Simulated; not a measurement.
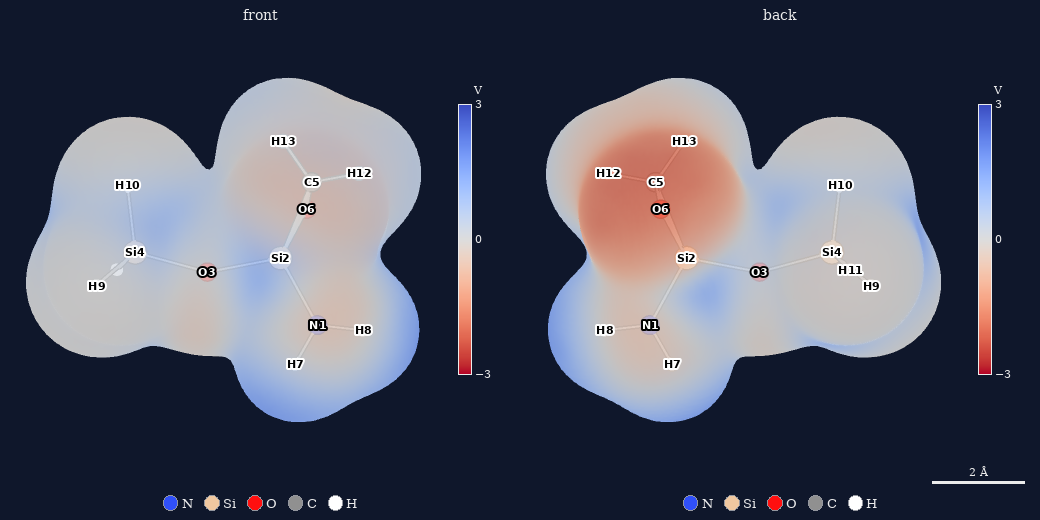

CH7NO2Si2. The molecular electrostatic potential painted on the density surface at 0.001 e/bohr³, seen from the front and from behind; the colour scale runs from red (negative) to blue (positive).

Method: RHF/def2-SVP.

```yaml
atoms:
  - { symbol: N, position_ang: [-1.5286, 0.8592, -1.4343] }
  - { symbol: Si, position_ang: [-0.6301, 0.4322, -0.0768] }
  - { symbol: O, position_ang: [0.5448, -0.5684, -0.5691] }
  - { symbol: Si, position_ang: [1.7383, -1.6682, -0.2708] }
  - { symbol: C, position_ang: [-0.5219, 1.3513, 1.4668] }
  - { symbol: O, position_ang: [-1.3771, 0.1405, 1.3459] }
  - { symbol: H, position_ang: [-1.2923, 0.5494, -2.3545] }
  - { symbol: H, position_ang: [-2.3736, 1.3912, -1.3940] }
  - { symbol: H, position_ang: [2.7296, -1.5870, -1.3625] }
  - { symbol: H, position_ang: [2.3987, -1.3648, 1.0172] }
  - { symbol: H, position_ang: [1.1645, -3.0284, -0.2247] }
  - { symbol: H, position_ang: [-1.1084, 2.2423, 1.6786] }
  - { symbol: H, position_ang: [0.2765, 1.2161, 2.1929] }
```

**Which sites attract a positive test charge, and which a negative one?**

A positive charge is drawn to the negative regions and a negative charge to the positive ones. The most negative region (about −2.1 V) lies over O6, the most positive (about +1.5 V) over H7 and H8. O6 is a likely acceptor of a hydrogen bond.

Time and hardware: a run of the calculation behind this (13 atoms in its input) took 45 s (wall time) on 2 threads of Intel Xeon Platinum 8488C (Sapphire Rapids). The command was `dft run input.yaml --threads 2 --pin off --max-ram 3072MiB --backend cpu --events-out ev --progress --plain --runs-dir out`. The host was shared with other jobs. The program was a development build.
